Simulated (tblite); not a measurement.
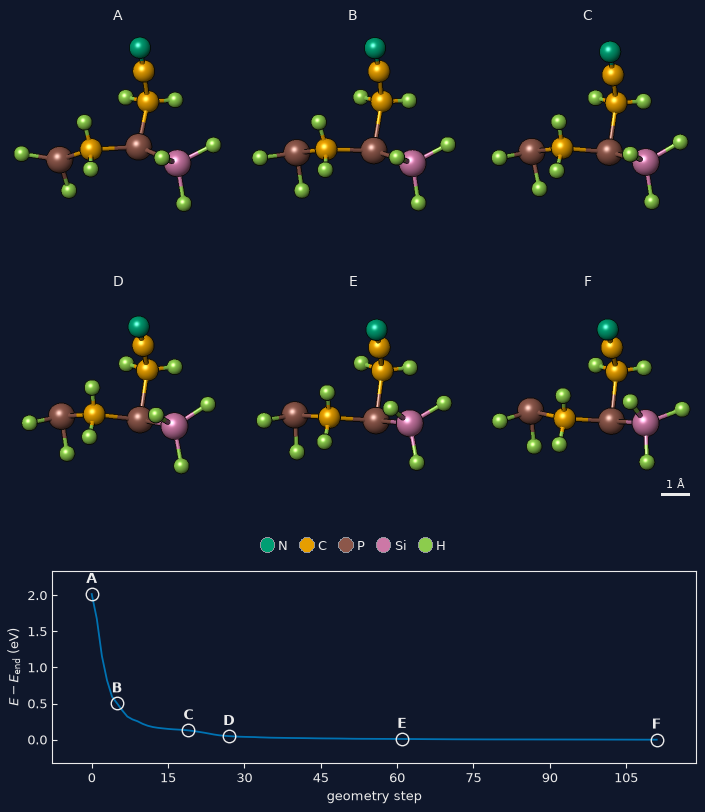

Frames of a relaxation of C3H9NP2Si, marked on the history of the run. The picture is a ball-and-stick view, seen at a tilt.

Theory: tblite, GFN2-xTB geometry optimisation, gas phase. 

Q: What happens along the run?

A: After 111 geometry steps the energy has fallen by 2.017 eV. The largest move after the best rigid fit is that of an H atom, 0.84 Å. Largest moves by element: H 0.84 Å, N 0.66 Å, P 0.56 Å, C 0.40 Å, Si 0.24 Å. Near-neighbour distances that change, for instance: C–C 1.483 → 1.428 Å, P–Si 2.197 → 2.251 Å, C–P 1.817 → 1.866 Å, C–P 1.834 → 1.879 Å. Bond angles that change, for instance: H–P–H 116.0° → 92.6°, C–P–H 117.4° → 95.7°, C–P–H 116.4° → 95.0°. From step 0 to 5: a P atom moves most (0.35 Å), energy −1.516 eV. From step 5 to 19: an H atom moves most (0.30 Å), energy −0.373 eV. From step 19 to 27: the N atom moves most (0.38 Å), energy −0.079 eV. From step 27 to 61: an H atom moves most (0.25 Å), energy −0.040 eV. From step 61 to 111: an H atom moves most (0.29 Å), energy −0.009 eV.

```
step  E − E(0), eV
   0        0.0000
   1       -0.3429
   2       -0.8578
   3       -1.1933
   4       -1.4231
   5       -1.5157
   6       -1.6118
   7       -1.6969
   8       -1.7363
   9       -1.7621
  10       -1.7977
  15       -1.8681
  21       -1.9082
  26       -1.9633
  31       -1.9799
  37       -1.9917
  42       -1.9960
  47       -2.0004
  53       -2.0053
  58       -2.0068
  63       -2.0084
  68       -2.0107
  74       -2.0127
  79       -2.0137
  84       -2.0140
  90       -2.0146
  95       -2.0150
 100       -2.0156
 106       -2.0166
 111       -2.0172
```

Run time: the GFN2-xTB geometry optimisation behind this (16 atoms in its input) took 0.87 s on one thread of Arm Neoverse V1, with a peak memory of 0.18 GiB. The host was shared with other jobs, which can slow a run.
